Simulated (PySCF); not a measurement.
## Spin–spin coupling calculation, with input and output: C₄H₄FNSe

The run: spin–spin coupling calculation of C₄H₄FNSe, SMILES Cc1cc(F)[se]n1. Method and program: BP86/6-311G** indirect spin-spin coupling, non-relativistic, gas phase (PySCF 2.14.0).

Some settings of this run were made unusual or wrong on purpose. The geometry comes from this level: GFN2-xTB. Figures and captions count atoms from 1; the log counts them from 0 in places.

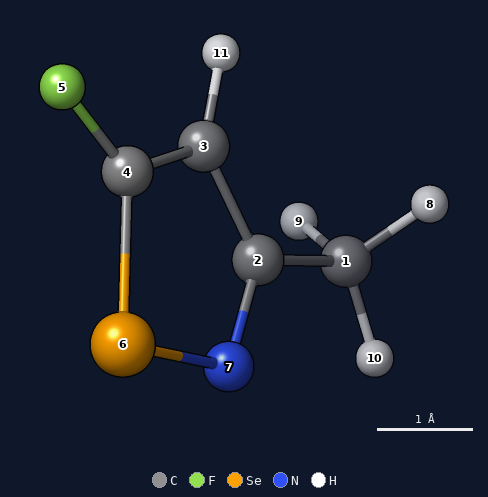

**Figure 1.** The structure as given in the input (ball-and-stick view, seen at a tilt; atoms are numbered from 1 in the order of the input).

## Input file
```
{"job": {"kind": "j", "xc": "BP86", "basis": "6-311G**", "grid": 0, "scf": {"max_cycle": 90}}, "charge": 0, "multiplicity": 1}
C     -1.729145    -0.022569    -0.169894
C     -0.264095     0.248308    -0.219526
C      0.689478    -0.540698     0.481447
C      1.948717    -0.078951     0.266402
F      3.068568    -0.588568     0.771739
Se     1.950485     1.402885    -0.856775
N      0.175999     1.248532    -0.930518
H     -2.086917     0.043395     0.856368
H     -1.935507    -1.025690    -0.539134
H     -2.255192     0.702926    -0.782687
H      0.443035    -1.386900     1.096615
```

The first line tells a small driver script what to run in PySCF; the rest is the geometry in Å.

Hardware: 1 CPU thread, shared host.

Run as:
```bash
OMP_NUM_THREADS=1 python <driver script> task.json out
```

## What the program printed
```
final grid: 11424 points
cycle   1  E = -2711.1270144564  dE = -1.704e+00  |g| = 2.143e+00  |ddm| = 3.228e+00
cycle   2  E = -2710.5278431655  dE =  5.992e-01  |g| = 2.010e+00  |ddm| = 2.113e+00
cycle   3  E = -2710.6073109156  dE = -7.947e-02  |g| = 1.616e+00  |ddm| = 2.686e+00
cycle   4  E = -2711.2288968415  dE = -6.216e-01  |g| = 4.775e-01  |ddm| = 1.611e+00
cycle   5  E = -2711.2595362147  dE = -3.064e-02  |g| = 2.686e-01  |ddm| = 6.003e-01
cycle   6  E = -2711.2706674521  dE = -1.113e-02  |g| = 1.577e-01  |ddm| = 3.765e-01
cycle   7  E = -2711.2774217826  dE = -6.754e-03  |g| = 3.610e-02  |ddm| = 1.480e-01
cycle   8  E = -2711.2776296490  dE = -2.079e-04  |g| = 8.959e-03  |ddm| = 3.074e-02
cycle   9  E = -2711.2776439528  dE = -1.430e-05  |g| = 3.204e-03  |ddm| = 9.850e-03
cycle  10  E = -2711.2776462095  dE = -2.257e-06  |g| = 1.093e-03  |ddm| = 3.240e-03
cycle  11  E = -2711.2776465003  dE = -2.908e-07  |g| = 2.323e-04  |ddm| = 9.112e-04
cycle  12  E = -2711.2776465095  dE = -9.194e-09  |g| = 1.170e-04  |ddm| = 2.769e-04
cycle  13  E = -2711.2776465130  dE = -3.528e-09  |g| = 1.575e-05  |ddm| = 1.079e-04
cycle  14  E = -2711.2776465131  dE = -4.957e-11  |g| = 5.972e-06  |ddm| = 1.576e-05
converged SCF energy = -2711.2776465131

Indirect spin-spin couplings (Hz)
  i      j    bonds     total        FC       PSO       DSO        SD
  0 C    1 C    1     41.973    42.954    -1.262     0.281         -
  0 C    2 C    2      9.294     9.466    -0.192     0.020         -
  0 C    3 C    3      1.787     1.733     0.091    -0.037         -
  0 C    4 F    4      0.932    -0.222     0.992    -0.255     0.417
  0 C    6 N    2    -13.260   -13.408     0.174    -0.017    -0.010
  0 C    7 H    1    108.658   106.653     1.266     0.739         -
  0 C    8 H    1    108.683   106.676     1.265     0.741         -
  0 C    9 H    1    113.323   111.551     1.025     0.747         -
  0 C   10 H    3      0.731     0.712    -0.020     0.040         -
  1 C    2 C    1     52.333    56.463    -4.497     0.367         -
  1 C    3 C    2     16.869    16.840    -0.112     0.142         -
  1 C    4 F    3     11.864    16.400    -2.602    -0.285    -1.648
  1 C    6 N    1      6.730     1.527     6.246    -0.158    -0.885
  1 C    7 H    2     -4.360    -4.398    -0.067     0.106         -
  1 C    8 H    2     -4.361    -4.396    -0.071     0.106         -
  1 C    9 H    2     -5.499    -5.379    -0.200     0.080         -
  1 C   10 H    2      4.791     5.451    -0.573    -0.087         -
  2 C    3 C    1     81.626    87.470    -6.275     0.431         -
  2 C    4 F    2     -0.221    12.949   -19.057    -0.063     5.950
  2 C    6 N    2      2.609     2.134     0.250    -0.019     0.244
  2 C    7 H    3      0.966     0.987    -0.125     0.104         -
  2 C    8 H    3      0.996     1.017    -0.128     0.107         -
  2 C    9 H    3      6.317     6.344     0.328    -0.355         -
  2 C   10 H    1    145.730   143.980     0.555     1.195         -
  3 C    4 F    1   -438.702  -412.484   -25.050     1.279    -2.447
  3 C    6 N    2     -0.475    -0.543     0.969    -0.023    -0.878
  3 C    7 H    4     -0.616    -0.670     0.162    -0.107         -
  3 C    8 H    4     -0.605    -0.661     0.162    -0.107         -
  3 C    9 H    4      1.862     1.952     0.165    -0.254         -
  3 C   10 H    2      3.837     4.751    -0.891    -0.022         -
  4 F    6 N    3     14.875     6.882     9.602     0.207    -1.816
  4 F    7 H    5     -0.491    -0.158     0.453    -0.748    -0.037
  4 F    8 H    5     -0.473    -0.143     0.452    -0.746    -0.036
  4 F    9 H    5      1.870     2.759     0.399    -1.178    -0.110
  4 F   10 H    3      0.576     3.932    -2.725    -0.156    -0.476
  6 N    7 H    3     -2.214    -2.304     0.022     0.070    -0.002
  6 N    8 H    3     -2.290    -2.381     0.022     0.071    -0.001
  6 N    9 H    3     -2.755    -2.827     0.207    -0.169     0.034
  6 N   10 H    3      0.158     0.110    -0.141     0.179     0.010
  7 H    8 H    2    -13.295   -13.263     2.395    -2.426         -
  7 H    9 H    2    -10.767   -10.688     2.416    -2.496         -
  8 H    9 H    2    -10.784   -10.704     2.417    -2.497         -
  9 H   10 H    4      0.273     0.432     1.361    -1.521         -
```

## Outcome

```json
{"quantity": "outcome", "value": "converged"}
{"quantity": "total energy", "value": "−2711.277647 hartree"}
{"quantity": "HOMO", "value": "−6.18 eV"}
{"quantity": "LUMO", "value": "−1.72 eV"}
{"quantity": "dipole moment", "value": "1.34 D"}
{"quantity": "wall time", "value": "22 s"}
{"quantity": "peak memory", "value": "0.61 GiB"}
```

## What went wrong

Some settings of this run were drawn to be unusual or wrong; see grid = 0. It converged; results that depend on the unusual settings are not reference values. Spin–orbit coupling is left out, which matters for the heavy atoms.

Hardware: one thread of Intel Xeon Platinum 8488C. The machine was shared with other jobs.
